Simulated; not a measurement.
**AlF2HO: vertical spin-state energies in Python**

Which spin state of AlF2HO lies lowest at this geometry? Aim: vertical spin-state energies, for AlF2HO, run from a script. SMILES: [OH][Al]([F])[F].

All numbers are computed with the Python package of the program. Level of theory: r2SCAN+D4/cc-pVTZ.

## Step 1: The system

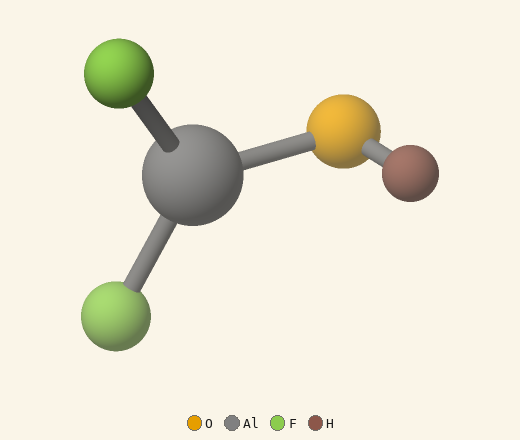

The starting structure, viewed from a chosen angle; oxygen amber, aluminium grey, fluorine green, hydrogen brown.

No structure file is read: the coordinates are typed or built in the script.

## Step 2: Script

The input, spin_alf2ho.py:

```python
"""Vertical spin-state energies of AlF2HO."""

import dft

alf2ho = (
    dft.Crystal.molecule()
    .atom("O", (-0.4461, 1.2598, 0.2801))
    .atom("Al", (0.0432, -0.4467, 0.1437))
    .atom("F", (1.6588, -0.9171, 0.69))
    .atom("F", (-0.9897, -1.6731, -0.546))
    .atom("H", (-0.2164, 1.7035, -0.6092))
)

job = (
    alf2ho.calculation()
    .basis(gaussian="cc-pVTZ")
    .functional("r2scan", dispersion="d4")
)
found = {}
for unpaired in [0, 2, 4]:
    rep = job.spin("collinear", total=unpaired).run(threads=1, pin="off").report
    s = unpaired / 2
    found[unpaired] = rep["free_energy_ev"]
    print(f"2S+1 = {unpaired + 1}: E = {found[unpaired]:.5f} eV, <S^2> = {abs(rep['mean_field']['state']['spin_squared']):.3f} (pure state {s * (s + 1):.2f})")
lowest = min(found, key=found.get)
for unpaired, e in found.items():
    print(f"multiplicity {unpaired + 1}: {96.485332 * (e - found[lowest]):.1f} kJ/mol above the lowest")
```

## Step 3: The input behind the calls

The engine receives this input (first run):

```yaml
crystal:
  periodic: [false, false, false]
  atoms:
    - { symbol: O, position_ang: [-0.4461, 1.2598, 0.2801] }
    - { symbol: Al, position_ang: [0.0432, -0.4467, 0.1437] }
    - { symbol: F, position_ang: [1.6588, -0.9171, 0.69] }
    - { symbol: F, position_ang: [-0.9897, -1.6731, -0.546] }
    - { symbol: H, position_ang: [-0.2164, 1.7035, -0.6092] }
basis:
  gaussian:
    orbitals: cc-pVTZ
hamiltonian:
  xc: r2scan
  dispersion: d4
magnetization:
  spin_polarized: true
  initial_magnetization: 0.0
```

## Step 4: The run

Launch:

```bash
python spin_alf2ho.py
```

The log of the run:

```text
2S+1 = 1: E = -14098.35269 eV, <S^2> = 0.000 (pure state 0.00)
2S+1 = 3: E = -14092.80412 eV, <S^2> = 2.007 (pure state 2.00)
2S+1 = 5: E = -14085.32878 eV, <S^2> = 6.008 (pure state 6.00)
multiplicity 1: 0.0 kJ/mol above the lowest
multiplicity 3: 535.4 kJ/mol above the lowest
multiplicity 5: 1256.6 kJ/mol above the lowest
```

Run time: 44 s. Hardware: 1 thread of Intel Xeon 6975P-C (Granite Rapids), shared host; peak memory 0.38 GiB.

## Step 5: Inputs of later runs

The engine's inputs for the other runs:

Run 2, against run 1:

```diff
@@ -17 +17 @@
-  initial_magnetization: 0.0
+  initial_magnetization: 2.0
```

Run 3, against run 1:

```diff
@@ -17 +17 @@
-  initial_magnetization: 0.0
+  initial_magnetization: 4.0
```

## Step 6: What each run gave

The 3 runs, in the order started:

```tsv
run	2S+1	energy from run 1 (eV)	<S²>	SCF cycles	CPU time (s)
1	1	0.0000	0.00	17	3.3
2	3	5.5486	2.01	78	11
3	5	13.0239	6.01	123	29
```

## Step 7: Outcome

| quantity | value |
| --- | --- |
| runs compared | 3 |
| lowest | run 1 (2S+1 = 1) |
| next above it by | 5.549 eV |

**Reading.** In order: multiplicity 1 (+0.00 eV), multiplicity 3 (+5.55 eV) and multiplicity 5 (+13.02 eV), all at the one geometry. The geometry is a force-field or estimated start, not a minimum of this method, and the basis set is short of its limit. All parts are taken at fixed geometry, without zero-point energy.
